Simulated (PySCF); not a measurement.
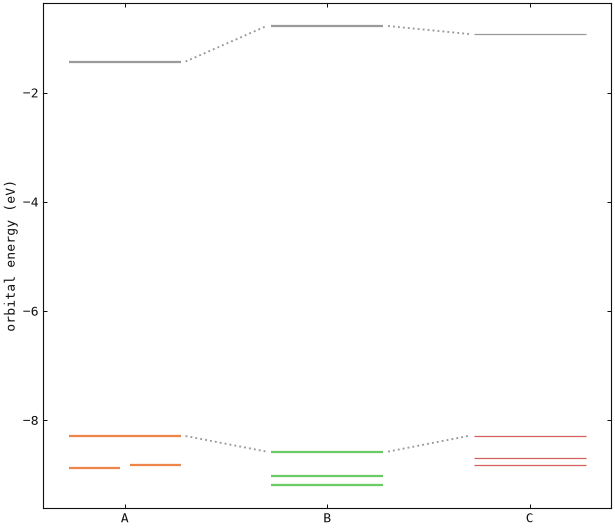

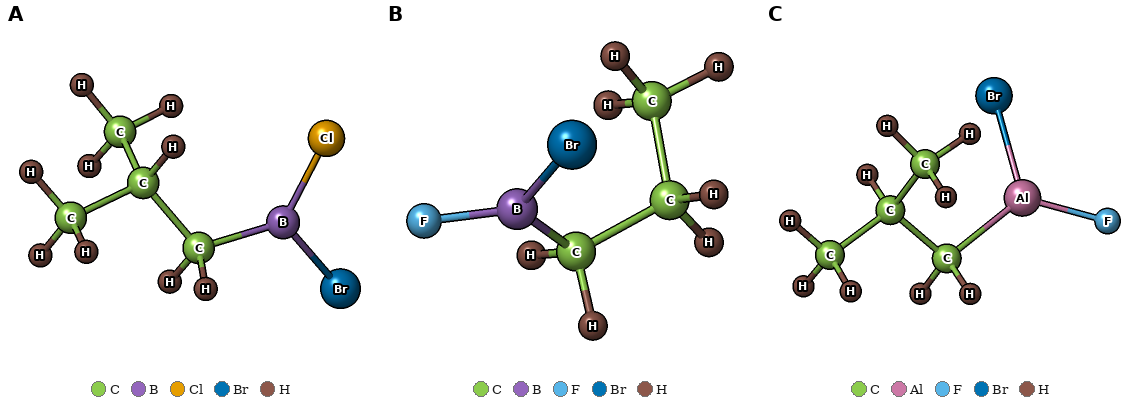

Related molecules: A is C₄H₉BBrCl, SMILES CC(C)CB(Cl)Br; B is C₃H₇BBrF, SMILES CCCB(F)Br; C is C₄H₉AlBrF, SMILES CC(C)[CH2][Al]([F])[Br], singlet. Frontier orbital energies, PBE0/def2-SVPD, PySCF 2.14.0, at a GFN2-xTB geometry (no frequency check); drawn are at most three filled levels and, in grey, the LUMO with any level within 0.03 eV of it; dotted lines join the HOMOs and the LUMOs.

**What does the change do to the frontier levels?**

From A to B the HOMO falls by 0.29 eV and the LUMO rises by 0.65 eV, so the separation goes from 6.86 to 7.80 eV. From A to C the HOMO hardly moves and the LUMO rises by 0.50 eV, so the separation goes from 6.86 to 7.36 eV.

Limits of at least one run: one conformer of a flexible molecule; spin-orbit coupling is left out, and with Br it can shift these levels and split any degenerate set; the tight-binding geometry is rougher than a DFT one and adds to the error.

Timing: 3 timed runs behind this (TDDFT PBE0/def2-SVPD; inputs of 13 to 16 atoms) took 40 to 74 s of wall time each, on one thread of Arm Neoverse V1. The hosts were shared, so the times are rough.
